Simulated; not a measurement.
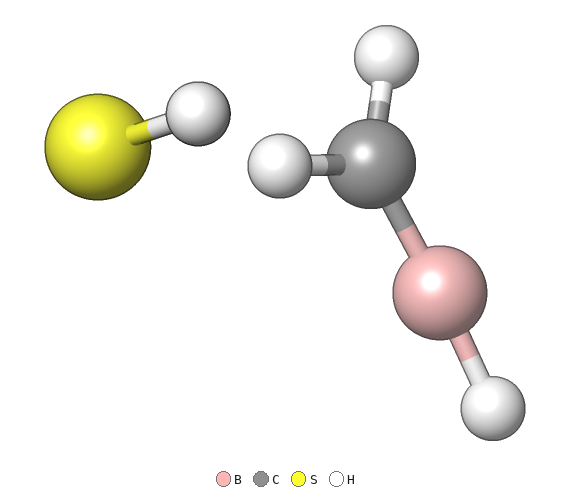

State: charge −1, singlet. The geometry was computed by an optimisation with PBE0-D4/def2-TZVPD. No frequency run is at hand to confirm it as a minimum. Level of theory: RHF-CCSD(T), frozen core/def2-TZVPPD.

**What is the T1 diagnostic?**

0.017.

Cost: the CCSD(T)/def2-TZVPPD run behind this (7 atoms in its input) needed 36 s of wall time on 2 threads of Arm Neoverse V2. The host was shared, so the time is rough. The program was a development build.
